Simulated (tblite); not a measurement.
## Polarizability calculation of C$_{2}$H$_{5}$FSi

- system: C$_{2}$H$_{5}$FSi, SMILES CC[Si]F
- method: GFN2-xTB, R-SCC (tblite 0.8.0)

The geometry comes from this level: PBE0-D4/def2-TZVP.

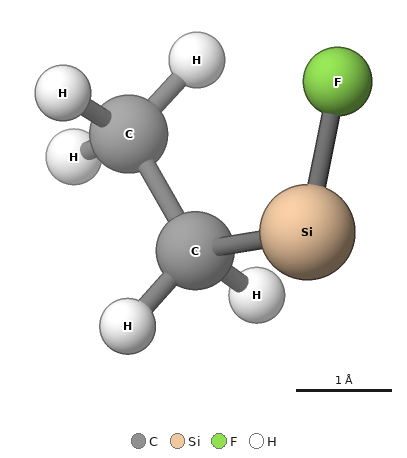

The input geometry (ball-and-stick view, seen at a tilt). Bond lengths as drawn: C–C 1.52 Å, C–H 1.09 to 1.11 Å, C–Si 1.89 Å and F–Si 1.62 Å.

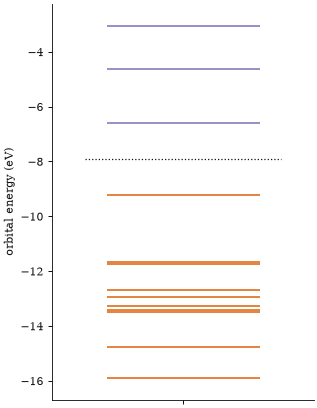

Orbital energies near the frontier; the dotted line parts filled from empty levels, and levels within 0.02 eV of each other stand side by side. Highest filled −9.24 eV, lowest empty −6.60 eV, 2.64 eV apart.

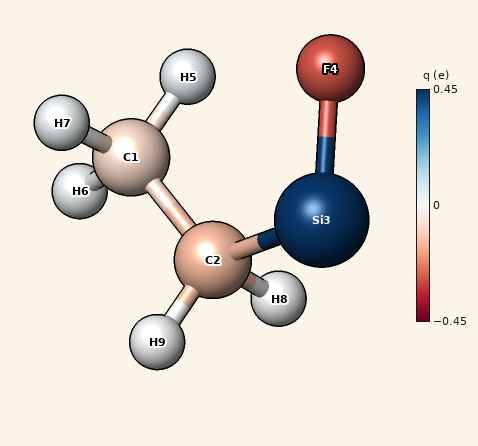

Mulliken charges, as the colour of each atom (ball-and-stick view, seen at a tilt; atoms are numbered from 1 in the order of the input). By element: C −0.14 to −0.08, Si +0.43, F −0.28 and H 0.00 to +0.04 e.

These pictures come from the run below.

**Input file (run.py)**
```python
# GFN2-xTB finite-field polarizability
import json
import numpy as np
from tblite.interface import Calculator
from tblite.library import ffi
from tblite.interface import symbols_to_numbers

symbols = list(map(str, np.loadtxt("geom.xyz", skiprows=2, usecols=0, dtype=str, ndmin=1)))
numbers = np.array(symbols_to_numbers(symbols))
positions = np.loadtxt("geom.xyz", skiprows=2, usecols=(1, 2, 3), ndmin=2) / 0.52917721

def dipole(field):
    xtb = Calculator("GFN2-xTB", numbers, positions, charge=0, uhf=0)
    xtb.set("verbosity", 0)
    xtb.set("accuracy", 0.01)
    xtb.add("electric-field", ffi.new("double[3]", list(field)))
    return xtb.singlepoint()

F = 0.001  # field step, atomic units
res = dipole([0.0, 0.0, 0.0])
alpha = np.array([(dipole(F * v).get('dipole') - dipole(-F * v).get('dipole')) / (2 * F) for v in np.eye(3)])
print(f"E = {res.get('energy'):.8f} Eh")
print("polarizability tensor (bohr^3)")
for row in alpha:
    print("".join(f"{v:12.4f}" for v in row))
w = np.linalg.eigvalsh((alpha + alpha.T) / 2)
print("principal values", np.round(w, 3), " isotropic %.3f" % w.mean())
out = {k: np.asarray(res.get(k)).tolist() for k in ("energy", "gradient", "charges", "dipole", "orbital-energies", "orbital-occupations")}
out.update(symbols=symbols, positions=(positions * 0.529177210903).tolist(), alpha=alpha.tolist())
json.dump(out, open("results.json", "w"))
```

**File geom.xyz**
```
9
start geometry
C     -0.384800     0.808200    -0.298200
C      0.090700    -0.249100     0.690200
Si     1.193500    -1.662100     0.086400
F      0.886100    -1.602100    -1.503600
H     -0.878900     0.351500    -1.157400
H     -1.087300     1.508200     0.161100
H      0.453300     1.392500    -0.685300
H     -0.769100    -0.791300     1.126000
H      0.585000     0.197700     1.563800
```

Run as:
```bash
python run.py
```

**Output**
```
E = -13.28949196 Eh
polarizability tensor (bohr^3)
     43.7098      3.7167     -5.1150
      3.7167     44.5203      3.8877
     -5.1154      3.8880     41.0243
principal values [34.279 46.955 48.02 ]  isotropic 43.085
```

**Summary**

| quantity | value |
| --- | --- |
| outcome | converged |
| total energy | −13.289492 hartree |
| basis functions | 26 |
| largest force | 0.815 eV/Å |
| HOMO | −9.24 eV |
| LUMO | −6.60 eV |
| dipole moment | 1.43 D |
| hardware | 1 thread of Intel Xeon @ 2.70GHz, 189 GiB of memory available, shared host |
| peak memory | 0.067 GiB |

Timing: the tblite run behind this (9 atoms in its input) took 0.35 s of wall time on one thread of Intel Xeon at 2.7 GHz. The machine was shared with other jobs.
